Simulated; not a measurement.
# Ag wire along [110], 4 atoms a period: bands by functional and under strain, part 2 of 3

What gap, if any, does the Ag wire along [110], 4 atoms a period have, and how does it change with the functional and under strain?

DFT PBE, plane waves, PAW; relaxation of a wire's period (the session's first sound run).

So far. Step 2 (Relaxation of atoms and period): The cell's length comes to 2.803 Å with spin left out.

### 3. The wire at its relaxed period

This step: DFT PBE, plane waves, PAW; channels and complex bands of a perfect wire.

At the relaxed period the Bloch states of the perfect wire are found at each energy: those that move forward count the open channels, and those that decay describe how a disturbance dies away inside the wire itself. An energy step of 0.035 eV is under the 0.039 eV that the program asks for its thermal average at 300 K.

input.yaml reads:

```yaml
crystal:
  lattice:
    - [10.95, 0.0, 0.0]
    - [0.0, 9.734, 0.0]
    - [0.0, 0.0, 2.8034615811]
  atoms:
    - { symbol: Ag, position: [0.325325184, 0.500025331, 0.0] }
    - { symbol: Ag, position: [0.674674816, 0.500025331, 0.0] }
    - { symbol: Ag, position: [0.5, 0.34059012, 0.5] }
    - { symbol: Ag, position: [0.5, 0.659460541, 0.5] }
kpoints:
  mp_grid: { grid: [1, 1, 29] }
  band_path: { path: ["Γ", Z], npoints: 50 }
scf:
  occupations: { method: fermi_dirac, width: 0.05 }
hamiltonian:
  xc: pbe
output:
  transmission:
    e_range: [-2, 2]
    de: 0.035
    kmesh: [1, 1]
    reduced_basis: true
    leads: [[0, 0]]
  dos: { e_range: [-5, 4] }
  write_potential: true
  write_density: true
  volumetric_format: npy
  elf: true
```

Launch:

```
dft run input.yaml --threads 8 --pin off --max-ram 16384MiB --backend cpu --events-out ev --progress --plain --runs-dir out
```

Numbers of over 12 decimals in the logs are rounded to 6 here.

Output:

```text
[...]
Crystal: 4 atoms, lattice volume = 298.813 Å³
Basis set: ecut = 420 eV, 5841 PW (Γ)
Bands: 46, of which v1, the nominal top of the filled ones, is band 38 counted from 1 (37 counted from 0)
Symmetry: 8 space group operations
[...]
k-points: 15 of 29
[...]
SCF iter   1: F=—  HF=-30359.455060 eV  |F-HF|=—  |Δ(HF+E_count)|=         —  Δρ=1.09e-3  dr2=6.74e-3  ethr=1.77e-3  ⟨swp⟩=7.1  Hψ=2771  notcnv=0  defer=8
[...]
SCF iter   7: F=-30359.458661 eV  HF=-30359.458661 eV  |F-HF|=1.06e-8  |Δ(HF+E_count)|=   2.14e-7  Δρ=2.48e-6  dr2=2.19e-8  ethr=1.32e-10  ⟨swp⟩=10.3  Hψ=2242  notcnv=0
SCF 1 converged in 7 iterations: F = -30359.458661 eV  dr2 = 2.19e-8
[...]
NSCF: frozen V_eff on 51 k-points
transmission: 4 of 24 steps passed
transmission: 8 of 24 steps passed
[...]
transmission: 24 of 24 steps passed
WARN: The output density's exchange-correlation potential varies sharply where the density is thin. Do not read a vacuum level from v_tot or v_xc, or from such a field of the output density. On a cell that repeats whose density bears no net charge and no dipole along the vacuum's axis use v_es (v_loc + v_h of the components); under efield.dipole_correction with no amplitude use v_es + v_field, which holds any externa [...]
SCF converged after 7 iterations
Free energy (F): -30359.458661 eV
[...]
Internal energy: -30359.447608 eV  (E = F + TS)
E sigma→0 (E₀):  -30359.453135 eV
Entropy (-TS):   -0.011053 eV (-2.763 meV/atom)
Fermi energy:    0.722871 eV
[...]
--- Band table (eV; the first three rows and the last of 15) ---
  k-point 0: bands = [... 34 lower, -2.0534, -2.0408, -1.9795, -1.0309, -0.4877, 1.2755, 2.0342, 2.0481, ... 4 higher]
  k-point 1: bands = [... 34 lower, -2.0668, -2.0559, -2.0030, -1.0014, -0.4618, 1.3025, 2.0713, 2.0955, ... 4 higher]
  k-point 2: bands = [... 34 lower, -2.1028, -2.0963, -2.0675, -0.9170, -0.3860, 1.3820, 2.1807, 2.2334, ... 4 higher]
  k-point 14: bands = [... 34 lower, -1.9788, -1.9094, 1.5186, 2.3145, 3.0895, 3.6447, 5.2400, 5.5565, ... 4 higher]
--- Transmission ---
  basis      : 941 plane waves across, 4 finite elements along
  points     : 1, standing for a mesh of 1 x 1
  filling    : by the input's occupations and mesh, since the crystals that have channels conduct as metals do. If one of these is a semiconductor, that mesh has misplaced its level
  energies   : 115 from -2.000000 to 1.990000 eV about the Fermi level, 0.035000 eV apart; the leads are filled to 0.000000 eV, and channels, transmission and decay are at -0.005000 eV
  crystal 0  : Ag4, at the sites [0, 0], period 2.8035 Å: whole cells are its period
    offset         : up to 0.0000 Å between an atom of the period and one for which it stands
    filled         : 25.8 meV over the level at which it is neutral
    channels       : 3.000000e0 a spin
    conductance    : 2.1808e14 S/m² at 300 K; may be off by some 0.0 % by where its bands' edges are placed, 0.0 % from the distance to neutral
```

It took 53 s on 8 threads of Arm Neoverse V2, shared host; peak memory 2 GiB; 5.5 min of CPU time.

In the SCF lines HF is the Harris–Foulkes energy and dr2 the Hartree energy of the density residual, in eV; the loop may stop once dr2 is under the threshold and the program's other checks hold. Hψ counts applications of the Hamiltonian.

Numbers from this step:

| Item | Value |
| --- | --- |
| energy at zero smearing | -30359.4531 eV |
| channels at the energy nearest the Fermi level, one spin | 3 |
| conductance of the lead as this run defines it | 3.000 G₀ |
| band gap | 0 eV |

The open channels of the lead, one spin by energy, zero at the Fermi level:

```tsv
energy (eV)	open channels of the lead, one spin
-2.0000	1
-1.7550	1
-1.5100	2
-1.2650	2
-0.9850	3
-0.7400	3
-0.4950	3
-0.2500	3
-0.0050	3
0.2400	3
0.4850	3
0.7650	4
1.0100	4
1.2550	4
1.5000	6
1.7450	6
```

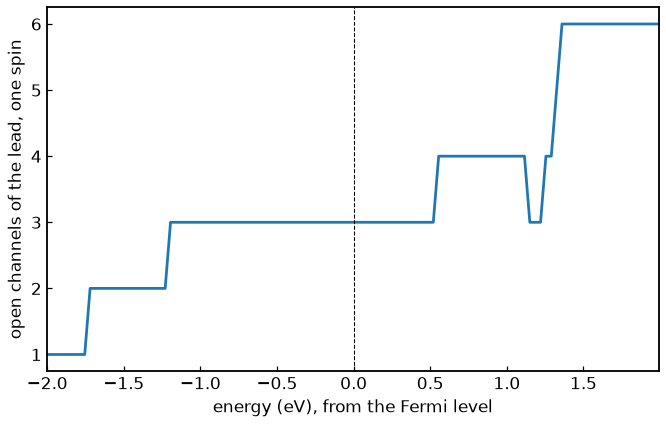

Open channels of the lead, one spin against energy.

The slowest values at each energy, most degenerate partners merged, listed up to 1.5 1/Å. Im kz of the slowest decaying states against energy, zero at the Fermi level:

```tsv
energy (eV)	decay 1 (Å⁻¹)	decay 2 (Å⁻¹)	decay 3 (Å⁻¹)	decay 4 (Å⁻¹)
-2.0000	0.206	0.334	0.365	0.369
-1.7550	0.0152	0.324	0.363	0.416
-1.5100	0.251	0.382	0.428	0.484
-1.2650	0.111	0.392	0.432	0.535
-0.9850	0.396	0.428	0.545	0.569
-0.7400	0.394	0.417	0.543	0.551
-0.4950	0.386	0.398	0.512	0.553
-0.2500	0.368	0.373	0.476	0.552
-0.0050	0.323	0.355	0.436	0.548
0.2400	0.252	0.331	0.394	0.542
0.4850	0.121	0.299	0.348	0.533
0.7650	0.252	0.287	0.519	0.638
1.0100	0.193	0.216	0.505	0.632
1.2550	0.0932	0.0947	0.487	0.623
1.5000	0.465	0.611	0.821	0.850
1.7450	0.440	0.597	0.787	0.862
```

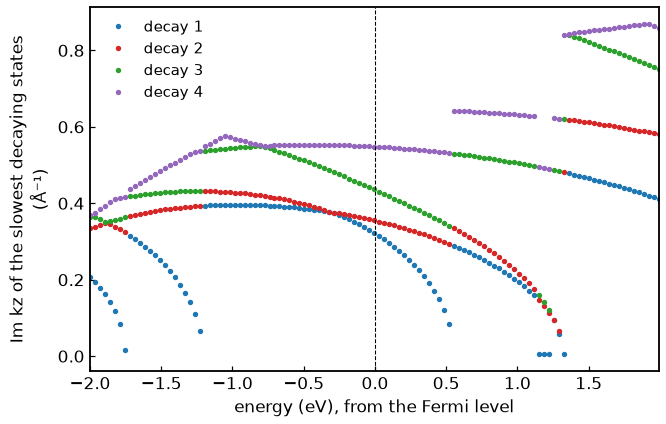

Im kz of the slowest decaying states, plotted against energy.

Electronic bands along the path, in eV, zero at the Fermi level:

```tsv
point	band 36	band 37	band 38	band 39	band 40	band 41	band 42	band 43
Γ	-2.76	-2.70	-1.75	-1.21	0.55	1.31	1.33	3.29
Z	-2.63	1.13	1.25	2.43	2.99	4.44	4.75	5.21
```

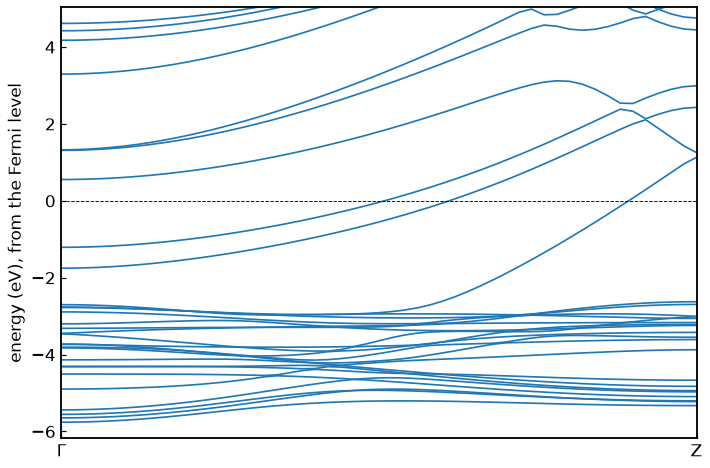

Electronic bands along the path.

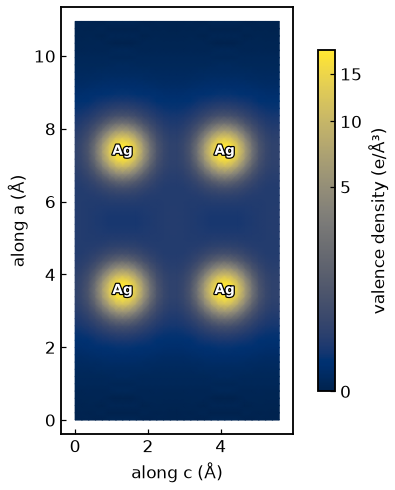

Valence density in the ca plane at fractional y = 0.500, with atoms of Ag within 0.2 Å of it. It is the smooth field of the valence electrons, not physical close to the nuclei. The map starts off the cell's origin, so that atoms lie inside it. The colour scale is stretched toward low values.

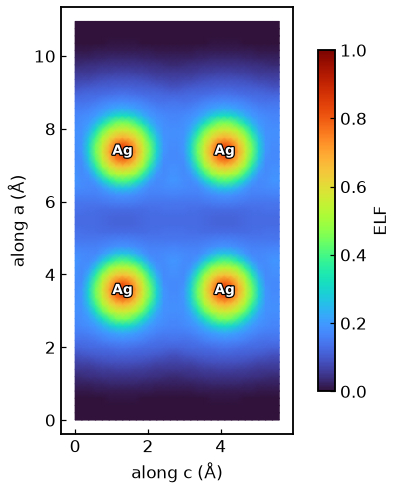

ELF in the ca plane at fractional y = 0.500, with atoms of Ag within 0.2 Å of it. It is the smooth field of the valence electrons, not physical close to the nuclei. The map starts off the cell's origin, so that atoms lie inside it.

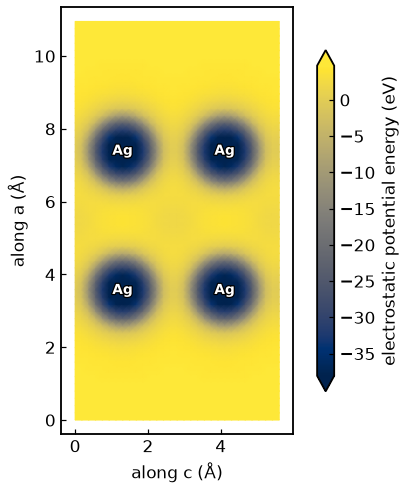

Electrostatic potential energy in the ca plane at fractional y = 0.500, with atoms of Ag within 0.2 Å of it. With pseudopotentials it is smooth inside the atoms' cores, unlike the true potential. The map starts off the cell's origin, so that atoms lie inside it.

By hand: the program gives 2.1808 × 10^14 S/m² over the cell's cross-section of 106.59 Å² = 1.066 × 10^-18 m², so one cell conducts 2.324 × 10^-4 S. Divided by G0 = 2e²/h = 7.748 × 10^-5 S this is 3.00 G0, a resistance of 4.30 kΩ.

At the computed energy nearest the Fermi level there are 3 channels a spin, and the thermal average gives 3.00 G₀.

### 4. Levels at the same atoms, level LDA, cutoff 420 eV

This step: DFT LDA, plane waves, PAW; bands of a perfect wire at the PBE geometry.

The atoms stay at the PBE geometry and the functional changes. At fixed atoms LDA and the gradient-corrected functionals usually give like bands; this run checks that. Against the first PBE run of this kind, the mesh along the wire has 22 points against 29.

input.yaml, the sections that differ from step 3:

```yaml
kpoints:
  mp_grid: { grid: [1, 1, 22] }
  band_path: { path: ["Γ", Z], npoints: 50 }
hamiltonian:
  xc: lda
# crystal, scf: as in step 3
# output: removed
```

Output:

```text
[...]
Crystal: 4 atoms, lattice volume = 298.813 Å³
Basis set: ecut = 420 eV, 5841 PW (Γ)
Bands: 46, of which v1, the nominal top of the filled ones, is band 38 counted from 1 (37 counted from 0)
Symmetry: 8 space group operations
[...]
k-points: 12 of 22
[...]
SCF iter   1: F=—  HF=-29828.379018 eV  |F-HF|=—  |Δ(HF+E_count)|=         —  Δρ=5.42e-3  dr2=7.78e-2  ethr=1.77e-3  ⟨swp⟩=7.5  Hψ=2258  notcnv=0  defer=5
[...]
SCF iter   7: F=-29828.360225 eV  HF=-29828.360225 eV  |F-HF|=9.42e-9  |Δ(HF+E_count)|=   7.69e-9  Δρ=2.93e-6  dr2=2.56e-8  ethr=1.32e-10  ⟨swp⟩=10.2  Hψ=1734  notcnv=0
SCF 1 converged in 7 iterations: F = -29828.360225 eV  dr2 = 2.56e-8
[...]
SCF converged after 7 iterations
Free energy (F): -29828.360225 eV
[...]
Internal energy: -29828.347844 eV  (E = F + TS)
E sigma→0 (E₀):  -29828.354035 eV
Entropy (-TS):   -0.012381 eV (-3.095 meV/atom)
Fermi energy:    0.378271 eV
[...]
--- Band table (eV; the first three rows and the last of 12) ---
  k-point 0: bands = [... 34 lower, -2.3695, -2.3589, -2.2972, -1.4342, -0.8975, 0.8985, 1.6595, 1.7161, ... 4 higher]
  k-point 1: bands = [... 34 lower, -2.3936, -2.3850, -2.3383, -1.3831, -0.8528, 0.9450, 1.7428, 1.7824, ... 4 higher]
  k-point 2: bands = [... 34 lower, -2.4542, -2.4491, -2.4432, -1.2417, -0.7241, 1.0800, 1.9750, 1.9801, ... 4 higher]
  k-point 11: bands = [... 34 lower, -2.2947, -2.2282, 1.4276, 1.5462, 2.7243, 3.2804, 4.7278, 5.0289, ... 4 higher]
```

The job ended after 3.1 s (8 threads; peak memory 0.85 GiB; 23 s of CPU time).

This step gave:

```
energy at zero smearing : -29828.3540 eV
```

Electronic bands along the path, in eV, zero at the Fermi level:

```tsv
point	band 36	band 37	band 38	band 39	band 40	band 41	band 42	band 43
Γ	-2.74	-2.68	-1.81	-1.28	0.52	1.28	1.34	3.26
Z	-2.61	1.05	1.17	2.35	2.90	4.35	4.65	5.18
```

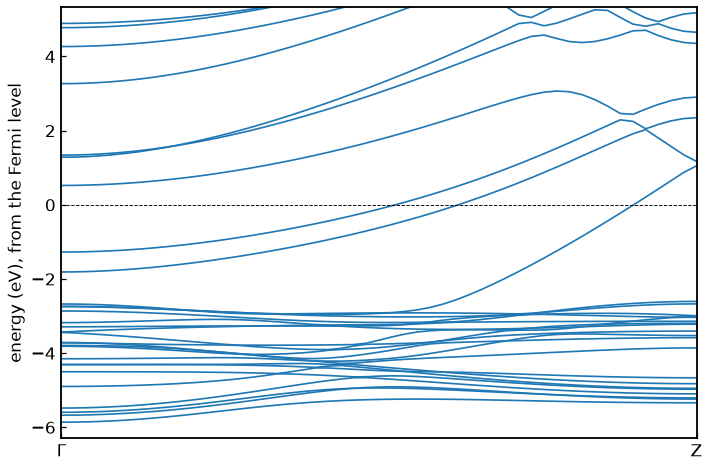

Electronic bands along the path.

Bands cross the Fermi level, as under PBE at the relaxed period.

### 5. Levels at the same atoms, level PBEsol, cutoff 420 eV

This step: DFT PBEsol, plane waves, PAW; bands of a perfect wire at the PBE geometry.

The atoms stay at the PBE geometry and the functional changes. At fixed atoms LDA and the gradient-corrected functionals usually give like bands; this run checks that. Against the first PBE run of this kind, the mesh along the wire has 22 points against 29.

input.yaml: that of step 4 with these lines changed.

```diff
@@ -16,2 +16,2 @@
 hamiltonian:
-  xc: lda
+  xc: pbesol
```

Output:

```text
[...]
Crystal: 4 atoms, lattice volume = 298.813 Å³
Basis set: ecut = 420 eV, 5841 PW (Γ)
Bands: 46, of which v1, the nominal top of the filled ones, is band 38 counted from 1 (37 counted from 0)
Symmetry: 8 space group operations
[...]
k-points: 12 of 22
[...]
--- Band table (eV; the first three rows and the last of 12) ---
  k-point 0: bands = [... 34 lower, -2.1257, -2.1137, -2.0521, -1.1508, -0.6097, 1.1924, 1.9231, 1.9749, ... 4 higher]
  k-point 1: bands = [... 34 lower, -2.1492, -2.1398, -2.0930, -1.0996, -0.5650, 1.2391, 2.0062, 2.0403, ... 4 higher]
  k-point 2: bands = [... 34 lower, -2.2081, -2.2040, -2.1975, -0.9579, -0.4362, 1.3746, 2.2307, 2.2433, ... 4 higher]
  k-point 11: bands = [... 34 lower, -2.0472, -1.9787, 1.6969, 1.8218, 2.9904, 3.5516, 5.0609, 5.3628, ... 4 higher]
[key lines of the parts left out:]
SCF converged after 7 iterations
Free energy (F): -30085.371585 eV
Fermi energy:    0.663882 eV
```

It took 3.2 s on 8 threads; peak memory 0.86 GiB.

Electronic bands along the path, in eV, zero at the Fermi level:

```tsv
point	band 36	band 37	band 38	band 39	band 40	band 41	band 42	band 43
Γ	-2.78	-2.72	-1.81	-1.27	0.53	1.26	1.31	3.27
Z	-2.64	1.03	1.16	2.33	2.89	4.40	4.70	5.21
```

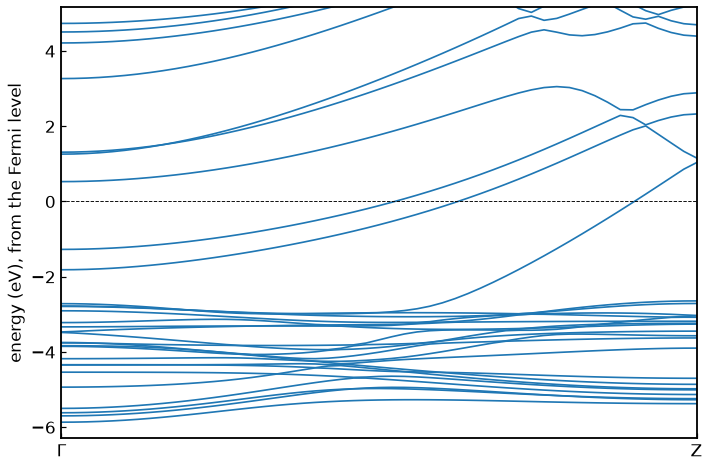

Electronic bands along the path.

Bands cross the Fermi level, as under PBE at the relaxed period.

### 6. Levels at the same atoms, level r2SCAN, cutoff 500 eV

This step: DFT r2SCAN, plane waves, PAW; bands of a perfect wire at the PBE geometry.

The atoms stay at the PBE geometry and the functional changes. r2SCAN also reads the kinetic-energy density; it often gives larger moments and wider gaps than PBE, at a higher cost. Against the first PBE run of this kind, the cutoff is 500 eV against 420 and the mesh along the wire has 22 points against 29.

input.yaml: that of step 5 with these lines changed.

```diff
@@ -16,2 +16,2 @@
 hamiltonian:
-  xc: pbesol
+  xc: r2scan
```

Output:

```text
[...]
Crystal: 4 atoms, lattice volume = 298.813 Å³
Basis set: ecut = 500 eV, 7595 PW (Γ), exchange–correlation on 320×288×96 points (64 copies of the dense FFT grid, shifted against one another)
Bands: 46, of which v1, the nominal top of the filled ones, is band 38 counted from 1 (37 counted from 0)
Symmetry: 8 space group operations
[...]
k-points: 12 of 22
[...]
--- Band table (eV; the first three rows and the last of 12) ---
  k-point 0: bands = [... 34 lower, -2.3677, -2.3480, -2.2822, -1.0964, -0.5337, 1.3803, 2.1010, 2.1783, ... 4 higher]
  k-point 1: bands = [... 34 lower, -2.3874, -2.3735, -2.3217, -1.0445, -0.4875, 1.4279, 2.1833, 2.2438, ... 4 higher]
  k-point 2: bands = [... 34 lower, -2.4373, -2.4351, -2.4233, -0.8987, -0.3533, 1.5668, 2.4195, 2.4350, ... 4 higher]
  k-point 11: bands = [... 34 lower, -2.2681, -2.2013, 1.9572, 2.0632, 3.3025, 3.8838, 5.3751, 5.6848, ... 4 higher]
[key lines of the parts left out:]
SCF converged after 7 iterations
Free energy (F): -30412.433817 eV
Fermi energy:    0.845627 eV
```

Wall time 6.1 s (8 threads); peak memory 1.5 GiB.

Bands cross the Fermi level, as under PBE at the relaxed period.

### 7. Two-component spinors

This step: DFT PBE, plane waves, fully relativistic PAW; bands of a perfect wire with spin-orbit coupling.

Spin-orbit coupling mixes the spins and splits bands that cross or touch without it, so it can open or close channels. Fully relativistic datasets take the place of the scalar ones. Against the first PBE run of this kind, the mesh along the wire has 18 points against 29.

input.yaml: that of step 6 with these lines changed.

```diff
@@ -11,3 +11,3 @@
 kpoints:
-  mp_grid: { grid: [1, 1, 22] }
+  mp_grid: { grid: [1, 1, 18] }
   band_path: { path: ["Γ", Z], npoints: 50 }
@@ -16,2 +16,6 @@
 hamiltonian:
-  xc: r2scan
+  xc: pbe
+  pseudopotentials: { kind: paw_fr }
+magnetization:
+  noncollinear: true
+  spin_orbit: true
```

Output:

```text
[...]
non-collinear run that drives no moment, with spin-orbit: no starting moment large enough to seed its density (crystal.atoms[].spin), no starting occupations that ask for one, no magnetisation constraint and no magnetic field, so the semilocal B_xc is pinned to zero
Crystal: 4 atoms, lattice volume = 298.813 Å³
Basis set: ecut = 420 eV, 5841 PW (Γ)
Bands: 92, of which v1, the nominal top of the filled ones, is band 76 counted from 1 (75 counted from 0)
Symmetry: 8 space group operations + 8 with time reversal
[...]
k-points: 10 of 18
Projection manifold: j_resolved (fully-relativistic pseudo-atomic orbitals)
[...]
SCF iter   1: F=—  HF=-30369.415758 eV  |F-HF|=—  |Δ(HF+E_count)|=         —  Δρ=2.26e-2  dr2=2.24e0  dr2_m=0.00e0 (ungated)  ethr=2.91e-3  |M|=0.00e0 ∫|m|=0.00e0 μB  |m|>n=0.0e0 m-floor=0.0e0 τ_xc=0.0e0  β_m=1.00  ⟨swp⟩=3.7  Hψ=2972  notcnv=0
[...]
spin=Noncollinear: LDOS preconditioning applied to the charge; magnetization (m_x, m_y, m_z) channels mix plain (no charge-response kernel on spin).
SCF iter   2: F=—  HF=-30369.794977 eV  |F-HF|=—  |Δ(HF+E_count)|=   3.79e-1  Δρ=3.25e-2  dr2=3.34e0  dr2_m=0.00e0 (ungated)  ethr=2.91e-3  |M|=0.00e0 ∫|m|=0.00e0 μB  |m|>n=0.0e0 m-floor=0.0e0 τ_xc=0.0e0  β_m=0.57  ⟨swp⟩=3.4  Hψ=1065  notcnv=0  defer=28
[...]
SCF iter   8: F=-30368.844693 eV  HF=-30368.844693 eV  |F-HF|=1.13e-8  |Δ(HF+E_count)|=   1.92e-7  Δρ=4.60e-6  dr2=5.59e-8  dr2_m=0.00e0 (ungated)  ethr=1.32e-10  |M|=0.00e0 ∫|m|=0.00e0 μB  |m|>n=0.0e0 m-floor=0.0e0 τ_xc=0.0e0  ⟨swp⟩=12.6  Hψ=1998  notcnv=0
SCF 1 converged in 8 iterations: F = -30368.844693 eV  dr2 = 5.59e-8
[...]
SCF converged after 8 iterations
Magnetization: |M| = 0.0000 μB,  M = (+0.0000, +0.0000, +0.0000) μB
Absolute magnetization: 0.0000 μB (∫|m|)
  site 0: m = (+0.0000, +0.0000, +0.0000) μB, |m| = 0.0000 μB  (R = 1.16 Å)
  site 1: m = (+0.0000, +0.0000, +0.0000) μB, |m| = 0.0000 μB  (R = 1.16 Å)
  site 2: m = (+0.0000, +0.0000, +0.0000) μB, |m| = 0.0000 μB  (R = 1.16 Å)
  site 3: m = (+0.0000, +0.0000, +0.0000) μB, |m| = 0.0000 μB  (R = 1.16 Å)
Free energy (F): -30368.844693 eV
[...]
Internal energy: -30368.835449 eV  (E = F + TS)
E sigma→0 (E₀):  -30368.840071 eV
Entropy (-TS):   -0.009244 eV (-2.311 meV/atom)
Fermi energy:    0.678842 eV
[...]
--- Band table (eV; the first three rows and the last of 10) ---
  k-point 0: bands = [... 72 lower, -1.9132, -1.9132, -1.0184, -1.0184, -0.4823, -0.4823, 1.2778, 1.2778, ... 12 higher]
  k-point 1: bands = [... 72 lower, -1.9517, -1.9517, -0.9444, -0.9444, -0.4163, -0.4163, 1.3472, 1.3472, ... 12 higher]
  k-point 2: bands = [... 72 lower, -2.0438, -2.0438, -0.7429, -0.7429, -0.2286, -0.2286, 1.5462, 1.5462, ... 12 higher]
  k-point 9: bands = [... 72 lower, 1.8489, 1.8489, 1.9744, 1.9744, 3.1443, 3.1443, 3.6943, 3.6943, ... 12 higher]
```

Elapsed: 42 s, on 8 threads; peak memory 3.1 GiB; 5.5 min of CPU time.

Numbers from this step:

| Property | Result |
| --- | --- |
| energy at zero smearing | -30368.8401 eV |

The electronic bands at the labelled points (eV, zero at the Fermi level):

```tsv
point	band 73	band 74	band 75	band 76	band 77	band 78	band 79	band 80
Γ	-2.59	-2.59	-1.70	-1.70	-1.16	-1.16	0.60	0.60
Z	1.17	1.17	1.30	1.30	2.47	2.47	3.02	3.02
```

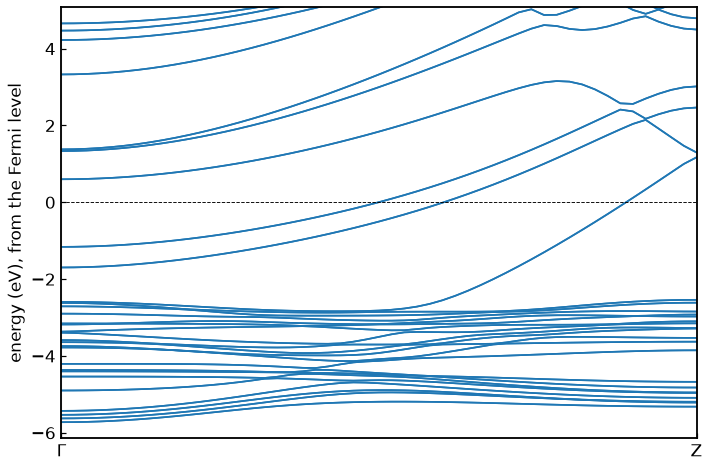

Electronic bands along the path.

Bands cross the Fermi level, as under PBE at the relaxed period, with no moment.

(Continued in part 3 of 3.)

[Logs are printed without paths, hosts, clocks, repeated set-up lines and the standing remarks that a program may print on its own settings, such as how far it seeks lower states.]

[Hosts, paths, dates, database ids (printed as entryN), source tags and the programs' standing remarks are cut or masked in the printed files.]
